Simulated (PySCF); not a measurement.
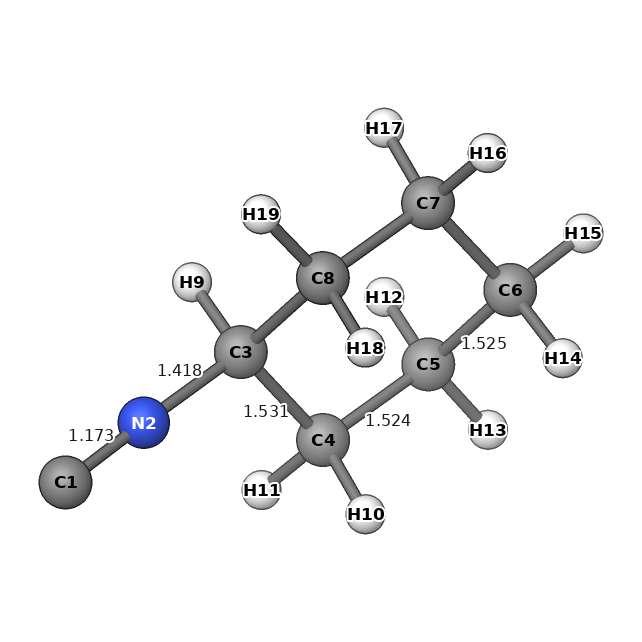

The numbers beside the sticks are distances in Å. Sticks don't show bond order. Computed geometry: PBE0-D3(BJ)/def2-SVP optimisation. No frequency run is at hand to confirm it as a minimum.

### Which of the marked bonds are single, double, triple or aromatic?

C1–N2 triple; N2–C3 single; C3–C4 single; C4–C5 single; C5–C6 single. This is one Lewis structure.

### Give the structure as SMILES.

[C-]#[N+]C1CCCCC1

The PBE0-D3(BJ)/def2-SVP geometry optimisation behind this (19 atoms in its input) needed 51 s of wall time on one thread (processor not recorded).
